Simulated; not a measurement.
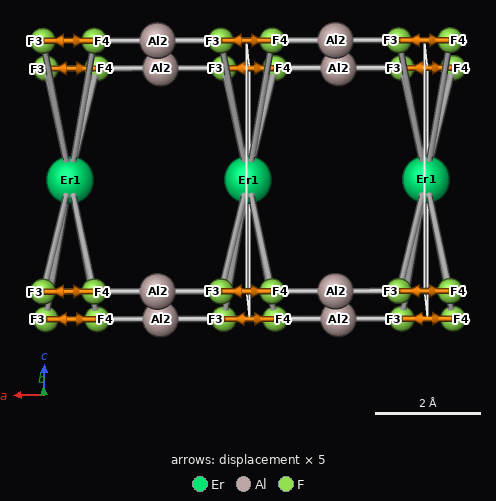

A relaxation of a crystal of ErAlF₂ (a generated structure, set up in Pmmm) (coarse preliminary run). The starting structure is drawn; orange arrows show the displacements (the part carried along by the change of the cell is left out), 5 times their true length.

The picture is a ball-and-stick view of the cell of the calculation, repeated 2 × 1 × 1 with one cell outlined, seen from a free direction.

These are results of DFT PBE, scalar-relativistic, plane waves, PAW; 4f electrons in the core of a trivalent norm-conserving potential, not measurements.

Input file:
```yaml
crystal:
  lattice:
    - [3.41324902, 0.0, 0.0]
    - [0.0, 4.35918945, 0.0]
    - [0.0, 0.0, 4.84596642]
  atoms:
    - { symbol: Er, position: [0.0, 0.5, 0.5] }
    - { symbol: Al, position: [0.5, 0.0, 0.0] }
    - { symbol: F, position: [0.1443198, 0.0, 0.0] }
    - { symbol: F, position: [0.8556802, 0.0, 0.0] }
basis:
  ecutwfc: 770
kpoints:
  mp_grid: { grid: [6, 4, 4] }
hamiltonian:
  xc: pbe
  pseudopotentials:
    kind: paw
    paw: { Er: "pseudopotentials/pbe/nc/lanthanide_3plus/Er.nc.paw" }
scf:
  occupations: { method: gaussian, width: 0.1 }
  lower_state_search: "off"
output:
  forces: true
  stress: true
  eigenvalues: true
relax:
  adjacent_minimum: "off"
  f_tol: 0.04
  max_steps: 70
  cell: { stress_tol: 0.4 }
```

Launched with:
```bash
dft run input.yaml --threads 1 --pin off --max-ram 2560MiB --backend cpu --events-out ev --progress --plain --runs-dir out
```

Which element moves most?

Fluorine: up to 0.17 Å, against 0.00 Å for aluminium.

What did the optimiser do to the structure, and how much energy did it gain?

After 42 accepted moves (45 points after the start) the energy has fallen by 10878 meV per atom. Largest force component: 1.9 eV/Å at the start, 0.019 eV/Å at the end. The pressure goes from 132.72 to 0.07 GPa. The SCF was repeated 3 times at an unchanged geometry on a basis and grid sized afresh for the cell, which shifted the energy by 207 meV per atom at most. The largest moves relative to the cell, 0.17 Å, are those of F3 and F4. F4 goes along +a. Al and Er stay in place. The volume changes by +10.4 %, with a 3.413 → 9.588 Å (+180.9 %), b 4.359 → 2.881 Å (−33.9 %), c 4.846 → 2.882 Å (−40.5 %). Some distances before and after: Er1–Er1 3.413 → 9.588 Å, Al2–F3 1.214 → 3.576 Å, Er1–Er1 (another image) 4.846 → 2.882 Å, Er1–Er1 (another image) 4.359 → 2.881 Å. Near contacts open, among them: Al2–F3 (1.21 → 3.58 Å), Al2–F4 (1.21 → 3.58 Å), F3–F4 (0.99 → 2.44 Å). The space group (tolerance 0.01 Å) goes from Pmmm (No. 47) to P4/mmm (No. 123). The run took 5.9 min on 1 thread of Intel(R) Xeon(R) Processor @ 2.70GHz (shared host), peak memory 0.46 GiB.

Limits of the set-up: without a dispersion correction the spacing of layers or molecules that only dispersion holds together is unreliable.
